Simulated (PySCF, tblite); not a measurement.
# C5H8GeS2: geometry, infrared bands and NMR shifts

Wanted: the infrared bands and NMR shifts of C5H8GeS2 (`C#C[C@H]1CS[CH2][GeH2][S]1`), by calculation.

The runs use tblite 0.8.0 and PySCF 2.14.0, with density-fitted response routines of our own; the level of theory stands in each step. All values are computed, except where a source is named. Atoms count from 0, in the outputs and in this text.

## 1. The starting structure

16 atoms, charge 0, multiplicity 1; geometry from: force field or distance geometry start.

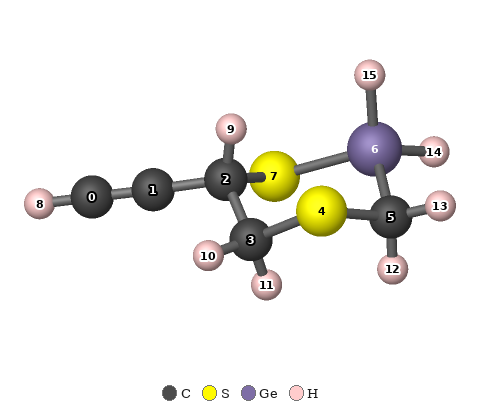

The starting geometry (carbon dark grey, sulfur yellow, germanium purple, hydrogen pink), atoms numbered.

## 2. Relaxing the molecule with GFN2-xTB

The job: settings as JSON, then the geometry in Å.

```
{"job": {"kind": "relax", "xc": "GFN2-xTB", "basis": "xTB"}, "charge": 0, "multiplicity": 1}
C      3.605700    -0.710400    -0.536400
C      2.427200    -0.507400    -0.303300
C      1.023100    -0.276700     0.006000
C      0.562700     1.069200    -0.632800
S     -0.804100     1.829900     0.331200
C     -2.144100     0.788900    -0.343300
Ge    -1.865800    -1.043400     0.216300
S      0.073000    -1.686900    -0.653100
H      4.624400    -0.882300    -0.746900
H      0.903200    -0.237000     1.112500
H      1.397400     1.791800    -0.600700
H      0.276000     0.925100    -1.688800
H     -2.166300     0.848900    -1.438500
H     -3.105800     1.146700     0.055900
H     -3.018200    -1.931800    -0.310200
H     -1.795900    -1.115500     1.778800
```

Run with:

```sh
$ OMP_NUM_THREADS=1 python probes_run.py task.json out
```

This one command runs all jobs of the session in turn.

The program printed:

```text
step      E/eV     max force
  0    -629.47455    2.091
  1    -629.45803    5.435
  2    -629.59091    0.401
  3    -629.60676    0.291
  4    -629.61951    0.242
  5    -629.62366    0.193
  6    -629.62823    0.163
  7    -629.63055    0.168
  8    -629.63390    0.166
  9    -629.63701    0.139
 10    -629.63948    0.107
 11    -629.64087    0.103
 12    -629.64185    0.082
 13    -629.64275    0.066
 14    -629.64359    0.083
 15    -629.64430    0.069
 16    -629.64489    0.061
 17    -629.64536    0.052
 18    -629.64571    0.045
 19    -629.64599    0.050
 20    -629.64625    0.055
 21    -629.64650    0.042
 22    -629.64673    0.042
 23    -629.64691    0.035
 24    -629.64707    0.038
 25    -629.64725    0.040
 26    -629.64745    0.030
 27    -629.64761    0.030
 28    -629.64771    0.024
 29    -629.64777    0.026
 30    -629.64783    0.023
 31    -629.64788    0.021
 32    -629.64793    0.018
 33    -629.64797    0.017
 34    -629.64800    0.017
 35    -629.64803    0.015
 36    -629.64805    0.014
 37    -629.64808    0.014
 38    -629.64810    0.011
 39    -629.64812    0.011
 40    -629.64814    0.013
 41    -629.64816    0.017
 42    -629.64818    0.015
 43    -629.64820    0.010
```

Step by step: (not every step is listed) (the energy doesn't fall at every step)

| step | energy from step 0 (eV) | largest force (eV/Å) |
| --- | --- | --- |
| 0 | 0.0000 | 2.0909 |
| 1 | 0.0165 | 5.4351 |
| 2 | -0.1164 | 0.4009 |
| 3 | -0.1322 | 0.2908 |
| 4 | -0.1450 | 0.2420 |
| 5 | -0.1491 | 0.1932 |
| 6 | -0.1537 | 0.1629 |
| 7 | -0.1560 | 0.1679 |
| 8 | -0.1594 | 0.1656 |
| 11 | -0.1663 | 0.1034 |
| 14 | -0.1690 | 0.0835 |
| 17 | -0.1708 | 0.0516 |
| 20 | -0.1717 | 0.0550 |
| 23 | -0.1724 | 0.0349 |
| 26 | -0.1729 | 0.0305 |
| 29 | -0.1732 | 0.0259 |
| 32 | -0.1734 | 0.0185 |
| 35 | -0.1735 | 0.0150 |
| 38 | -0.1735 | 0.0110 |
| 39 | -0.1736 | 0.0110 |
| 40 | -0.1736 | 0.0128 |
| 41 | -0.1736 | 0.0171 |
| 42 | -0.1736 | 0.0151 |
| 43 | -0.1736 | 0.0101 |

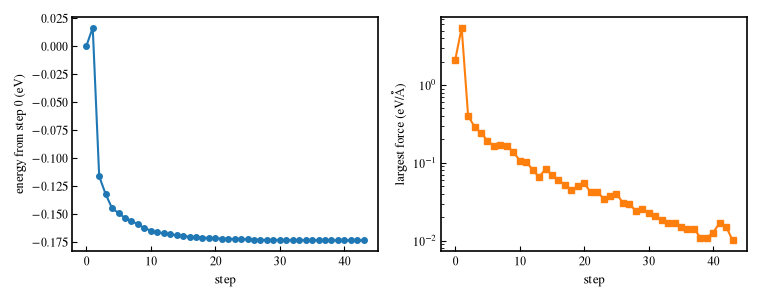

Energy and force, step by step.

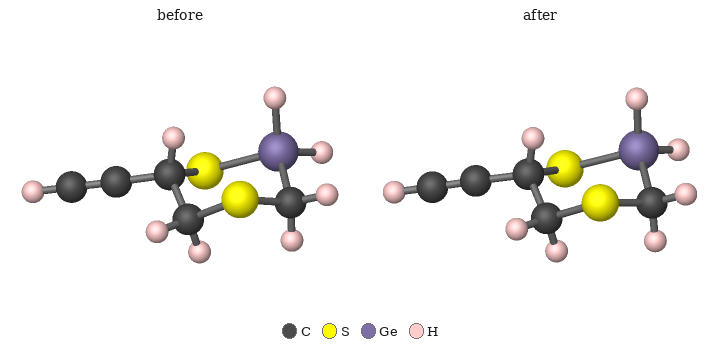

Before and after, at one scale.

Distances of close pairs at the start and the end, largest changes first:

| bond | before (Å) | after (Å) | change (Å) |
| --- | --- | --- | --- |
| C5–Ge6 | 1.936 | 1.990 | +0.054 |
| Ge6–H15 | 1.566 | 1.512 | -0.053 |
| C2–S7 | 1.824 | 1.866 | +0.042 |
| Ge6–H14 | 1.547 | 1.507 | -0.040 |
| C2–C3 | 1.559 | 1.526 | -0.033 |
| C0–C1 | 1.218 | 1.197 | -0.021 |
| C2–H9 | 1.114 | 1.095 | -0.018 |
| C3–S4 | 1.837 | 1.820 | -0.017 |

The final coordinates are the input of the step that follows.

## 3. Infrared spectrum with GFN2-xTB

The job: settings as JSON, then the geometry in Å.

```
{"job": {"kind": "ir", "xc": "GFN2-xTB", "basis": "xTB"}, "charge": 0, "multiplicity": 1}
C      3.580940    -0.721352    -0.560704
C      2.435758    -0.507342    -0.285624
C      1.048765    -0.248128     0.017344
C      0.598487     1.065515    -0.615281
S     -0.813810     1.845270     0.227385
C     -2.183226     0.794701    -0.359777
Ge    -1.880277    -1.084153     0.221379
S      0.065905    -1.703085    -0.613554
H      4.588895    -0.907210    -0.783255
H      0.915070    -0.209868     1.103770
H      1.401342     1.800250    -0.529929
H      0.350495     0.929433    -1.668953
H     -2.258700     0.899576    -1.442370
H     -3.077229     1.212334     0.096328
H     -2.931914    -2.033416    -0.293006
H     -1.848099    -1.123582     1.732939
```

The program printed:

```text
mode    cm-1     km/mol
  1      57.6      2.60
  2      99.5      0.97
  3     118.6      0.59
  4     157.1      6.64
  5     167.2      1.18
  6     221.1      0.70
  7     257.5      1.89
  8     346.1      7.53
  9     369.2     13.97
 10     404.2     33.52
 11     430.0      1.48
 12     439.3     10.99
 13     534.2      7.17
 14     595.7     77.15
 15     603.6     61.22
 16     619.5     85.48
 17     655.0     25.79
 18     695.2     28.77
 19     703.1     64.74
 20     738.4    116.44
 21     752.4      6.38
 22     787.3    197.74
 23     868.0     25.47
 24     983.2      3.20
 25    1032.5     15.15
 26    1063.8      0.72
 27    1103.4      9.45
 28    1124.3      5.33
 29    1182.0      6.31
 30    1205.1      2.26
 31    1265.6      6.36
 32    1399.6      1.42
 33    1422.7      6.20
 34    1886.2    231.86
 35    1969.9    486.97
 36    2281.2      2.06
 37    2902.5      7.76
 38    2949.6     11.33
 39    2973.2      9.88
 40    2983.4      5.42
 41    3006.1      6.41
 42    3398.6      9.87
```

Which atoms move in the most intense modes:

| cm⁻¹ | km/mol | atoms |
| --- | --- | --- |
| 596 | 77.2 | H15 64 %, H13 12 % |
| 604 | 61.2 | H14 25 %, C5 20 %, C2 15 %, H8 15 % |
| 620 | 85.5 | H14 36 %, H8 27 % |
| 703 | 64.7 | C5 53 %, S4 16 %, H13 10 % |
| 738 | 116.4 | C5 26 %, H12 17 %, H15 16 %, H13 16 % |
| 787 | 197.7 | H15 50 %, H14 45 % |
| 1886 | 231.9 | H15 70 %, H14 29 % |
| 1970 | 487.0 | H14 70 %, H15 28 % |

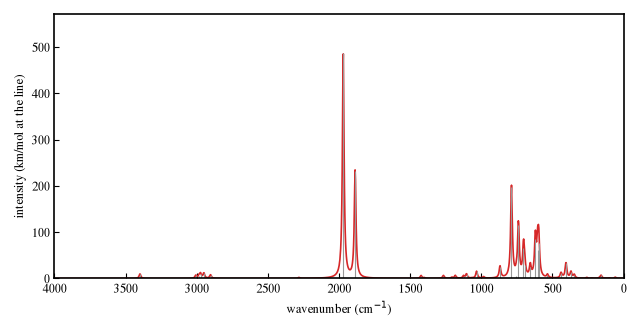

The infrared spectrum from these modes, unscaled. Lines are broadened to a width of 14 cm⁻¹ (Lorentzian).

## 4. Shielding tensors: PBE0/pcSseg-1

Same as in step 3 but for these lines:

```diff
@@ -1,2 +1,2 @@
-{"job": {"kind": "ir", "xc": "GFN2-xTB", "basis": "xTB"}, "charge": 0, "multiplicity": 1}
+{"job": {"kind": "nmr", "xc": "PBE0", "basis": "pcSseg-1"}, "charge": 0, "multiplicity": 1}
 C      3.580940    -0.721352    -0.560704
```

With the program's defaults for keys left out, this is: GIAO PBE0/pcSseg-1 NMR shielding, non-relativistic, gas phase.

The program printed:

```text
coarse grid: 65728 points
cycle   1  E = -3067.5382368897  dE =  3.544e-01  |g| = 9.272e-01  |ddm| = 4.116e+00
cycle   2  E = -3067.5122331228  dE =  2.600e-02  |g| = 9.631e-01  |ddm| = 1.357e+00
cycle   3  E = -3067.6163519744  dE = -1.041e-01  |g| = 1.294e-01  |ddm| = 8.262e-01
cycle   4  E = -3067.6178196073  dE = -1.468e-03  |g| = 9.291e-02  |ddm| = 1.871e-01
cycle   5  E = -3067.6199041288  dE = -2.085e-03  |g| = 1.686e-02  |ddm| = 8.332e-02
cycle   6  E = -3067.6199734214  dE = -6.929e-05  |g| = 3.500e-03  |ddm| = 2.464e-02
cycle   7  E = -3067.6199763482  dE = -2.927e-06  |g| = 1.309e-03  |ddm| = 6.157e-03
final grid: 135552 points
cycle   8  E = -3067.6199873265  dE =  3.486e-07  |g| = 1.827e-03  |ddm| = 4.637e-03
cycle   9  E = -3067.6199864173  dE =  9.092e-07  |g| = 2.637e-03  |ddm| = 5.610e-03
cycle  10  E = -3067.6199881868  dE = -1.769e-06  |g| = 1.321e-04  |ddm| = 3.246e-03
cycle  11  E = -3067.6199881908  dE = -3.998e-09  |g| = 4.559e-05  |ddm| = 1.787e-04
cycle  12  E = -3067.6199881912  dE = -4.557e-10  |g| = 1.124e-05  |ddm| = 3.967e-05
converged SCF energy = -3067.6199881912

GIAO shielding tensors (ppm)
atom      isotropic    diamagn.    paramagn.     s11        s22        s33       span
  0 C      104.831     258.000    -153.169     38.795     45.108    230.590    191.795
  1 C       98.450     253.417    -154.967    -13.082      5.232    303.200    316.282
  2 C      147.608     247.568     -99.960    131.237    153.350    158.237     27.001
  3 C      140.255     248.013    -107.757    125.754    139.961    155.051     29.297
  4 S      480.532    1054.973    -574.442    351.471    422.954    667.171    315.700
  5 C      166.342     252.741     -86.399    154.859    164.592    179.576     24.717
  6 Ge    1429.166    2753.942   -1324.776   1316.131   1473.140   1498.226    182.095
  7 S      553.949    1055.245    -501.296    302.921    513.912    845.014    542.093
  8 H       29.646      33.916      -4.271     24.629     24.780     39.528     14.899
  9 H       27.802      28.322      -0.520     23.522     28.339     31.544      8.022
 10 H       28.782      29.658      -0.877     22.340     29.164     34.842     12.502
 11 H       28.581      29.695      -1.113     25.283     28.544     31.917      6.634
 12 H       29.267      29.479      -0.212     24.087     27.698     36.016     11.929
 13 H       30.130      29.355       0.775     24.745     27.339     38.308     13.563
 14 H       26.912      27.644      -0.732     20.439     20.647     39.650     19.211
 15 H       26.607      27.593      -0.986     20.431     21.679     37.710     17.279
```

It took 61 s on 1 thread of Arm Neoverse V1, shared host; peak memory 1 GiB.

Shifts follow as δ = σ(reference) − σ, with reference shieldings (ppm) from runs at the same level and on the same kind of geometry: 1H TMS 31.72, 13C TMS 186.9, 33S CS2 504, 73Ge GeMe4 1331. The references are single molecules in the gas phase.

| atoms | environment | σ (ppm) | δ (ppm) |
| --- | --- | --- | --- |
| C1 | alkyne carbon | 98.5 | 88.5 |
| C0 | terminal alkyne carbon | 104.8 | 82.1 |
| C3 | sp3 CH2 bonded to S | 140.3 | 46.7 |
| C2 | propargylic sp3 CH bonded to S | 147.6 | 39.3 |
| C5 | sp3 CH2 bonded to Ge and S | 166.3 | 20.6 |
| H15 | hydrogen on a germanium bonded to C, S, in a 6-membered ring | 26.61 | 5.11 |
| H14 | hydrogen on a germanium bonded to C, S, in a 6-membered ring | 26.91 | 4.80 |
| H9 | hydrogen on a propargylic sp3 CH bonded to S | 27.80 | 3.92 |
| H11 | hydrogen on an sp3 CH2 bonded to S | 28.58 | 3.14 |
| H10 | hydrogen on an sp3 CH2 bonded to S | 28.78 | 2.94 |
| H12 | hydrogen on an sp3 CH2 bonded to Ge and S | 29.27 | 2.45 |
| H8 | hydrogen on a terminal alkyne carbon | 29.65 | 2.07 |
| H13 | hydrogen on an sp3 CH2 bonded to Ge and S | 30.13 | 1.59 |
| S4 | sulfide sulfur | 481 | 23 |
| S7 | sulfur bonded to C, Ge, in a 6-membered ring | 554 | -50 |
| Ge6 | germanium bonded to C, S, 2 H, in a 6-membered ring | 1429 | -98 |

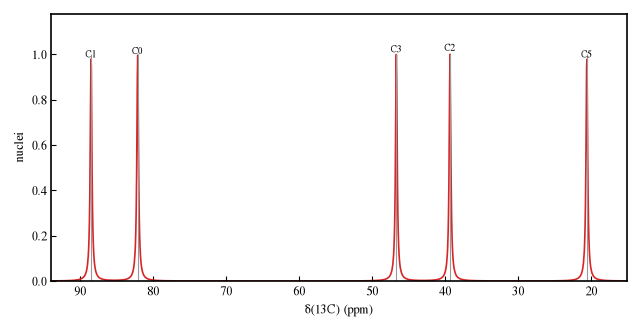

13C lines at the computed shifts, without couplings. Lines are broadened to a width of 0.27 ppm (Lorentzian).

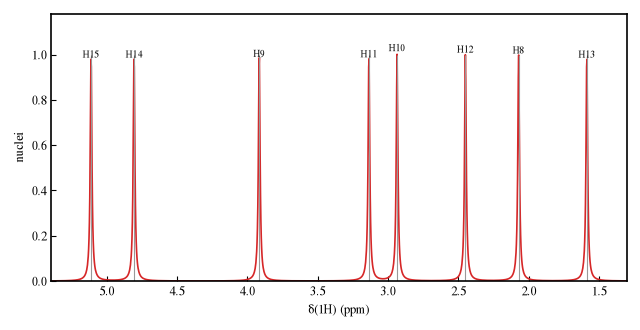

1H lines at the computed shifts, without couplings. Lines are broadened to a width of 0.01 ppm (Lorentzian).

Charges from the same density, by scheme (e):

| atoms | Mulliken | IAO | Hirshfeld | ESP fit |
| --- | --- | --- | --- | --- |
| C0 | -0.38 | -0.23 | -0.10 | -0.36 |
| C1 | 0.38 | -0.03 | -0.05 | -0.10 |
| C2 | -0.41 | -0.19 | -0.02 | 0.23 |
| C3 | -0.25 | -0.34 | -0.08 | -0.26 |
| S4 | 0.00 | 0.09 | 0.00 | -0.17 |
| C5 | -0.56 | -0.60 | -0.16 | -0.49 |
| Ge6 | 0.36 | 0.57 | 0.31 | 0.33 |
| S7 | -0.12 | -0.16 | -0.09 | -0.26 |

IAO charges:

C0 -0.23; C1 -0.03; C2 -0.19; C3 -0.34; S4 0.09; C5 -0.60; Ge6 0.57; S7 -0.16; H8 0.21; H9 0.18; H10 0.17; H11 0.16; H12 0.16; H13 0.17; H14 -0.08; H15 -0.09

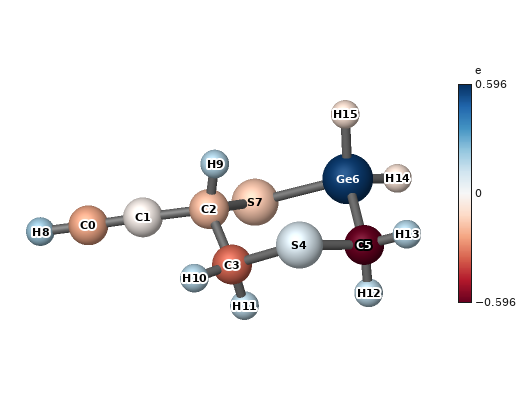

IAO charges, as colours on the atoms.

Mayer bond orders: C0–C1 2.45, C1–C2 1.03, C2–C3 0.94, C3–S4 1.02, S4–C5 0.97, C5–Ge6 0.89, Ge6–S7 0.99, S7–C2 1.02.

Ring of atoms C2, C3, S4, C5, Ge6, S7: NICS(0) -2.4, NICS(1) -1.5, NICS(1)zz 7.4 ppm (means of both faces).

The fields below are evaluated on a grid from the run's orbitals.

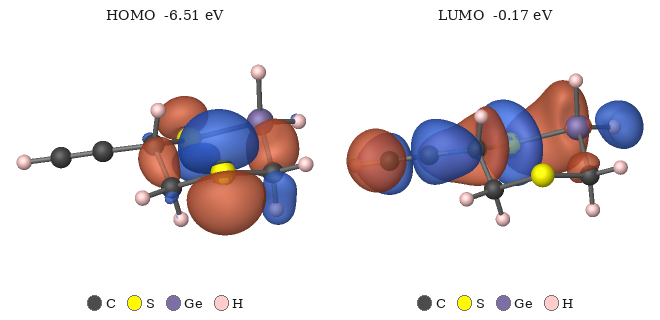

Frontier orbitals at PBE0/pcSseg-1; each surface holds 70 % of the orbital's density, blue and red mark the sign.

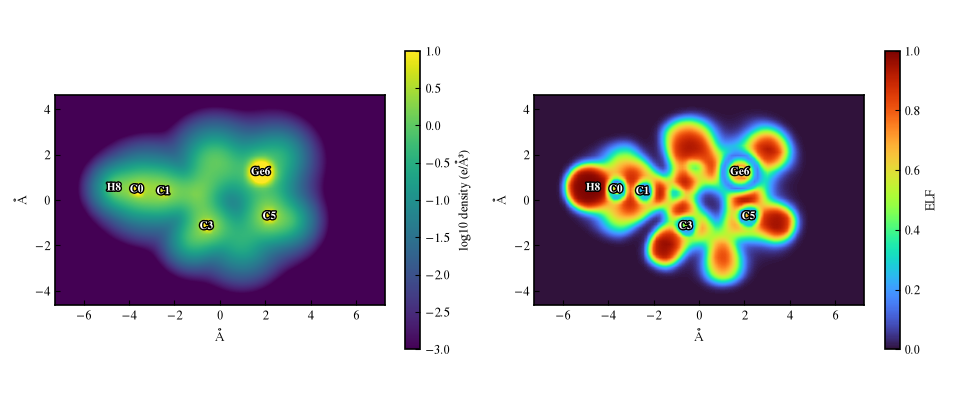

Density (left) and ELF (right) in a plane through or near 6 of the atoms.

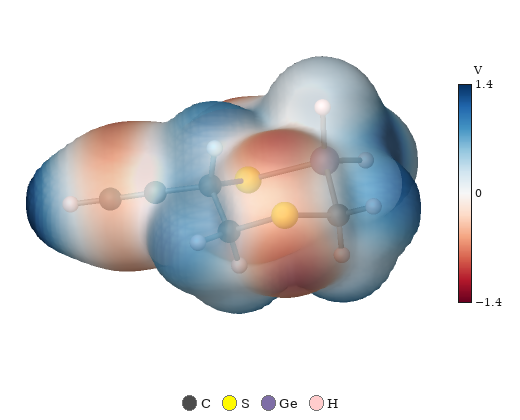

The potential that a unit positive charge feels on the 0.002 e/bohr³ surface, from -0.89 V near S7 to 1.40 V near H8.

## 5. Summary of results

| quantity | value |
| --- | --- |
| strongest single infrared mode (GFN2-xTB) | 1970 cm⁻¹, 487 km/mol |
| zero-point energy (GFN2-xTB) | 66.8 kcal/mol |
| 13C shifts against TMS (PBE0/pcSseg-1) | 88.5, 82.1, 46.7, 39.3, 20.6 ppm |
| 1H shifts against TMS (PBE0/pcSseg-1) | 5.11, 4.80, 3.92, 3.14, 2.94, 2.45, 2.07, 1.59 ppm |
| 33S shifts against CS2 (PBE0/pcSseg-1) | 23, -50 ppm |
| 73Ge shifts against GeMe4 (PBE0/pcSseg-1) | -98 ppm |
| surface potential, least and greatest | -0.89 V and 1.40 V |

What this shows: Over 43 steps the energy fell by 0.174 eV; of the close pairs, C5–Ge6 changed most, 1.936 to 1.990 Å. No mode is imaginary among the 42: a minimum at this level. The strongest single mode, at 1970 cm⁻¹, moves mainly H14. Unscaled tight-binding wavenumbers are off by several per cent, some by more. Its intensities can rank the bands wrongly. At PBE0/pcSseg-1: The largest span, 542 ppm, is at S7, where the paramagnetic term is -501 ppm. Spin-orbit coupling is left out, which matters for shieldings and couplings at and beside the heavy atoms.
